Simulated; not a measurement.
# Layer-resolved density of states of K/Pd(100)

The density of states of K/Pd(100), projected onto the atoms of each layer (LDA, 6 × 6 k-points in the plane). Symbols along the top name the layers, the dashed line is the Fermi level. The brightest or darkest 1 % of values share one colour.

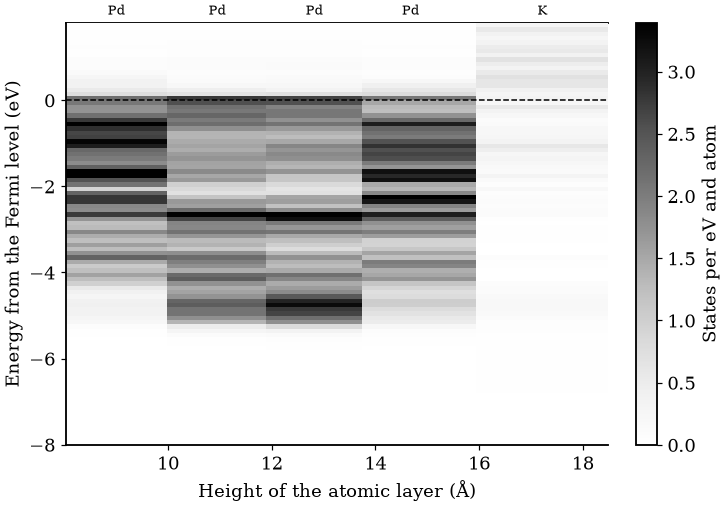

The filled K states in this window gather around −1.1 eV: 47 % of them lie within 0.75 eV of it. Within 1 eV of the Fermi level the Pd layer at 9.0 Å has the most states, 1.53 per eV and atom, and the K layer at 17.2 Å (one atom a cell, where full layers have four) the fewest, 0.39. There is one K atom to 30.3 Å² of surface. K sits on the upper face alone, on top of metal atoms; whether it would rather sit elsewhere isn't told here. The lower face is bare. Only some of the empty bands were computed, so the map stops below the last of them and may lack states near its top.

Measured cost: 2.9 min on 4 threads of Intel Xeon 6975P-C (Granite Rapids), shared host (relaxation of atoms and DOS, LDA, KPd16, 17 atoms, k-mesh 6×6×1, cutoff 420 eV).
